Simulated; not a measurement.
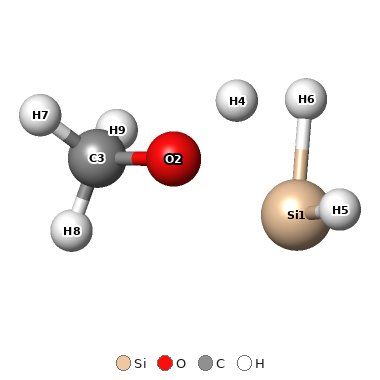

The system is the reacting system CH6OSi (fragments CH₆OSi where the first distance is long, H₂Si + CH₄O where the second is long); the picture shows the reference structure. First axis: distance O2–H4 (bond that forms). Second axis: distance Si1–H4 (bond that breaks). Relaxed at each point: all other coordinates. The scan uses a 9 × 9 grid. Points are written as (first, second). All energies are given in kJ/mol relative to a guessed transition structure relaxed with its forming and breaking bonds held. Energies and slopes of some neighbouring points disagree (a jump in structure or state, or too coarse a mesh). The reference is spin-restricted, so regions where a bond is pulled apart into radicals lie too high. The calculation used RKS r2SCAN0-D4/def2-SVP.

Its coordinates:

```yaml
atoms:
  - { symbol: Si, position_ang: [-0.8031, -0.7157, 1.4038] }
  - { symbol: O, position_ang: [-0.0313, -0.4367, -0.4961] }
  - { symbol: C, position_ang: [1.1049, 0.3909, -0.5455] }
  - { symbol: H, position_ang: [-1.0729, 0.2265, -0.1984] }
  - { symbol: H, position_ang: [-1.7479, -1.7554, 0.8316] }
  - { symbol: H, position_ang: [-1.7100, 0.4640, 0.6939] }
  - { symbol: H, position_ang: [1.3211, 0.6470, -1.5897] }
  - { symbol: H, position_ang: [1.9666, -0.1435, -0.1247] }
  - { symbol: H, position_ang: [0.9727, 1.3230, 0.0251] }
```

Range: distance O2–H4 (bond that forms) from 0.873 to 2.373 Å; distance Si1–H4 (bond that breaks) from 1.278 to 2.778 Å.

### What landscape does the calculation give?

The lowest grid point is at (2.373 Å, 2.778 Å), −107 kJ/mol from a guessed transition structure relaxed with its forming and breaking bonds held. It lies in a valley that leaves the map towards separated partners. Some other grid points that lie below all their computed neighbours, which need not make them true minima: (0.984 Å, 2.547 Å) (9 kJ/mol higher). The highest grid point, (0.873 Å, 1.278 Å), lies 376 kJ/mol above the lowest.

| second ↓, first → | 0.873 | 0.984 | 1.138 | 1.313 | 1.504 | 1.707 | 1.920 | 2.142 | 2.373 |
| --- | --- | --- | --- | --- | --- | --- | --- | --- | --- |
| 2.778 | −65 | −93 | −43 | 52 | −56 | −86 | −98 | −104 | −107 |
| 2.547 | −74 | −98 | −44 | 57 | −51 | −78 | −93 | −101 | −106 |
| 2.325 | −72 | −94 | −40 | 51 | −38 | −69 | −88 | −99 | −104 |
| 2.112 | −58 | −81 | −37 | 27 | −27 | −62 | −83 | −94 | −100 |
| 1.909 | −32 | −63 | −35 | 1 | −23 | −57 | −77 | −87 | −96 |
| 1.718 | 8 | −32 | −22 | −7 | −23 | −46 | −61 | −75 | −85 |
| 1.543 | 71 | 21 | 15 | 15 | 1 | −16 | −32 | −50 | −55 |
| 1.389 | 164 | 105 | 86 | 75 | 60 | 44 | 21 | 5 | 8 |
| 1.278 | 269 | 204 | 176 | 158 | 140 | 120 | 94 | 81 | 93 |

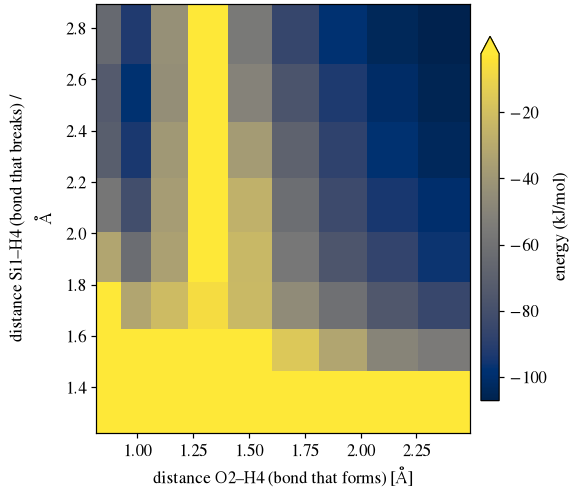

Drawn: one coloured cell a grid point, one colour for all values above the top of the scale.

The whole map (81 points run) took 29 min on 1 thread of Arm Neoverse V2, with other jobs on the host.
